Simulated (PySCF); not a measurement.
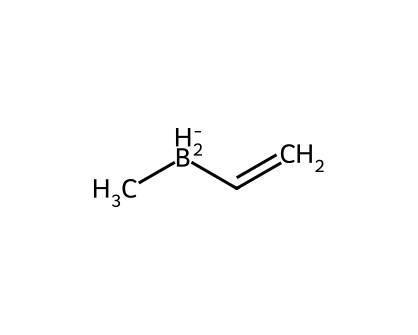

The species has charge −1 and is a spin singlet.

> Give its SMILES.

C=C[BH2-]C

> Give the formula, hydrogens included.

C3H8B, charge -1.

> An optimisation with GFN2-xTB gave a structure of which point group?

C1. Other conformers may differ.

More results for the same structure follow; atom numbers are the same in all pictures, views and colours differ. Computed geometry: GFN2-xTB optimisation. No frequency run is at hand to confirm it as a minimum.

### Electronic properties

No frequency run is at hand to confirm it as a minimum. Level of theory: PBE0/def2-SVPD, gas phase (PySCF 2.14.0).

Computed properties:

- HOMO energy (Kohn–Sham orbital): −1.71 eV
- mean static polarisability: 70.8 bohr³

### Charges

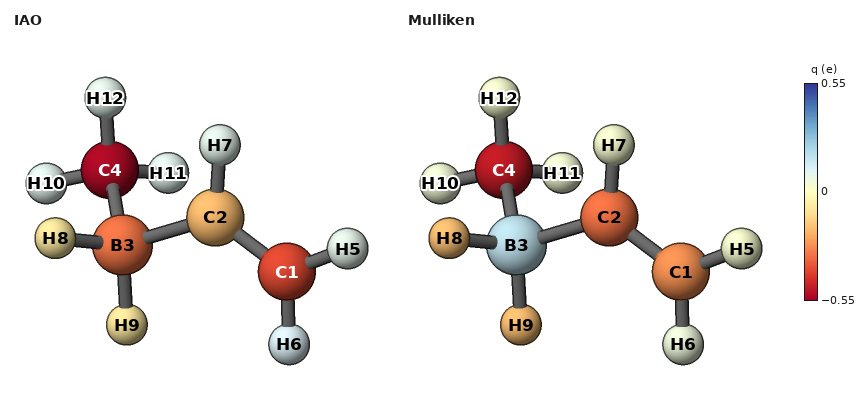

Atomic charges of one calculation by 2 schemes, on one colour scale. No frequency run is at hand to confirm it as a minimum. Method: PBE0/pcSseg-1 (PySCF 2.14.0).

> On which atom do the schemes disagree most?

On B3 (from −0.31 to 0.17 e).

List the charges (e), one line for each set of equivalent atoms.

| atom | IAO | Mulliken |
| --- | --- | --- |
| C1 | −0.39 | −0.26 |
| C2 | −0.18 | −0.32 |
| B3 | −0.31 | 0.17 |
| C4 | −0.52 | −0.48 |
| H5 | 0.08 | 0.03 |
| H6 | 0.11 | 0.06 |
| H7 | 0.09 | 0.03 |
| H8 | −0.07 | −0.18 |
| H9 | −0.08 | −0.18 |
| H10 | 0.09 | 0.05 |
| H11 | 0.09 | 0.04 |
| H12 | 0.09 | 0.03 |

### NMR shielding

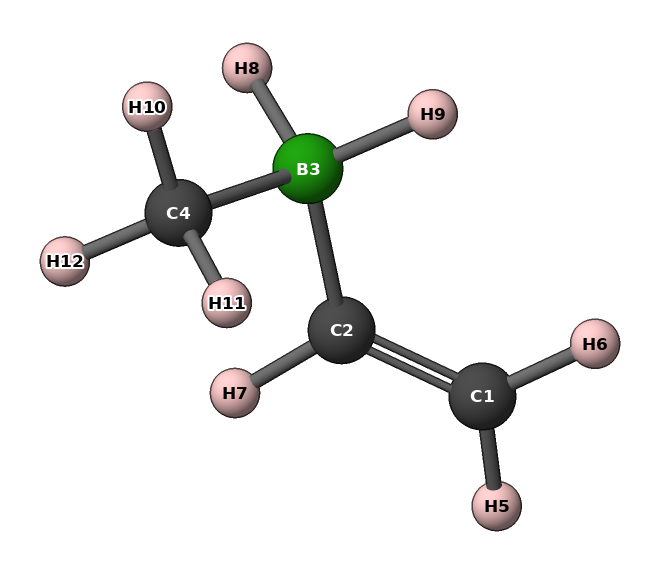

The questions are on isotropic NMR shieldings of the C atoms. No frequency run is at hand to confirm it as a minimum. Properties computed with GIAO PBE0/pcSseg-1 NMR shielding, non-relativistic, gas phase (PySCF 2.14.0).

Give the isotropic NMR shieldings of the C atoms atom by atom.

| atom | σ (ppm) |
| --- | --- |
| C1 | 79.9 |
| C2 | 1.5 |
| C4 | 180.3 |

Mulliken values depend strongly on the basis set and can even reverse the polarity of a bond. The geometry is semi-empirical. Around B such bond lengths and angles can be off by a tenth of an ångström or more and by several degrees, and values that hang on the shape move with them.

Wall-clock times with 12 atoms in the input: PBE0/pcSseg-1 NMR shielding, 7.2 s; TDDFT PBE0/def2-SVPD, 11 s. They ran on one thread of Arm Neoverse V1. This isn't a like-for-like benchmark. The hosts were shared, so the times are rough.
